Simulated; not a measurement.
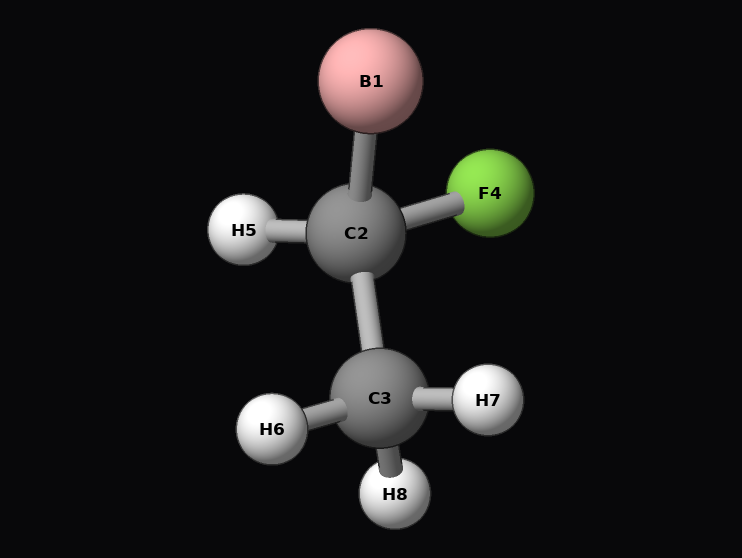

The questions are on Mulliken charges. The geometry was computed by an optimisation with PBE-D4/def2-SVP. No frequency run is at hand to confirm it as a minimum. Method: RKS PBE-D4/def2-SVP.

Give the Mulliken charges atom by atom.

```
atom  value (e)
  B1      −0.08
  C2       0.15
  C3      −0.06
  F4      −0.23
  H5       0.05
  H6       0.05
  H7       0.05
  H8       0.06
```

Mulliken values depend strongly on the basis set and can even reverse the polarity of a bond.

Timing: the run behind this (8 atoms in its input) needed 20 s (wall time) on 2 threads of Arm Neoverse V1. The host was shared, and the program was a development build.
